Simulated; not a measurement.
System: Tm, space group Fm-3m (No. 225), 1 atom in the cell, fcc type.

```yaml
crystal:
  lattice:
    - [0.00000, 2.47055, 2.47055]
    - [2.47055, 0.00000, 2.47055]
    - [2.47055, 2.47055, 0.00000]
  atoms:
    - { symbol: Tm, position: [0.00000, 0.00000, 0.00000] }
```

Method: DFT PBE+U, scalar-relativistic, plane waves, PAW, Ueff = 6 eV on Tm f, spin-polarised, 5×5×5 k mesh, 420 eV cutoff, Gaussian smearing of 0.05 eV.

How will the Tm f shell be filled?

Counting eigenvalues over 0.6 as filled, Tm has 13 filled f states (f¹³), 7 up and 6 down; the eigenvalues sum to 12.9.

The run may have settled in a state above the lowest, so this need not be the ground state. The k mesh is coarse for this system. The cell is at 8 GPa in this functional. Spin-orbit coupling is left out, which matters for Tm.

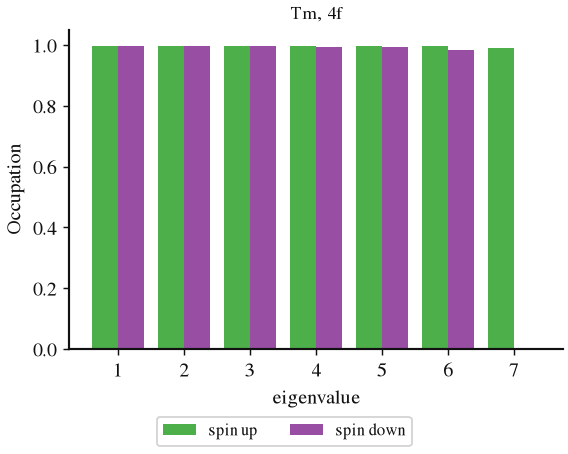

Eigenvalues of the local occupation matrix of the f shell (Löwdin-orthogonalised atomic projectors).

Run time: the PBE+U single point behind this took 9.5 s of wall time on 4 threads (processor not recorded). The program was a development build.
